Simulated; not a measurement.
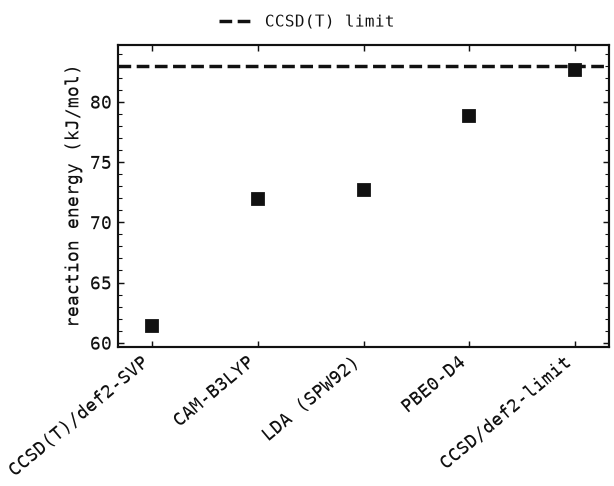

Electronic reaction energy of C₃H₁₀Ge ([CH3][GeH]([CH3])[CH3]) + SiHOBr (O[Si]Br) [singlet] → CH₃BrOSi (CO[Si]Br) [singlet] + C₂H₈Ge ([CH3][GeH2][CH3]) (SMILES in brackets) at several levels (functionals in def2-TZVPP unless a basis is named), isolated molecules at PBE0-D4 triple-zeta geometries, minima by their frequencies, no zero-point or thermal terms. The line is frozen-core CCSD(T) at the basis limit (MP2 extrapolated from triple and quadruple zeta, plus CCSD(T) less MP2 in a smaller set). No dispersion term is added to CAM-B3LYP. The distance of CCSD(T)/def2-SVP to the limit includes basis error.

Which level comes closest to the line (CCSD(T) limit), and which misses most?

Answer. Closest CCSD/def2-limit (82.6 kJ/mol), against 83.0 kJ/mol; farthest CCSD(T)/def2-SVP (61.4 kJ/mol).

What do zero-point energy and temperature add?

Answer. Zero-point change −0.7 kJ/mol; at 298.15 K and 1 bar the CCSD(T) limit plus thermal terms gives an enthalpy of reaction of 81.8 and a free energy of 80.1 kJ/mol (harmonic PBE0-D4 modes, ideal gas).

Caveats: no scalar relativity up to krypton; outer-core shells are correlated without core-valence functions, which makes the correlated values less sure; one conformer of each flexible molecule.
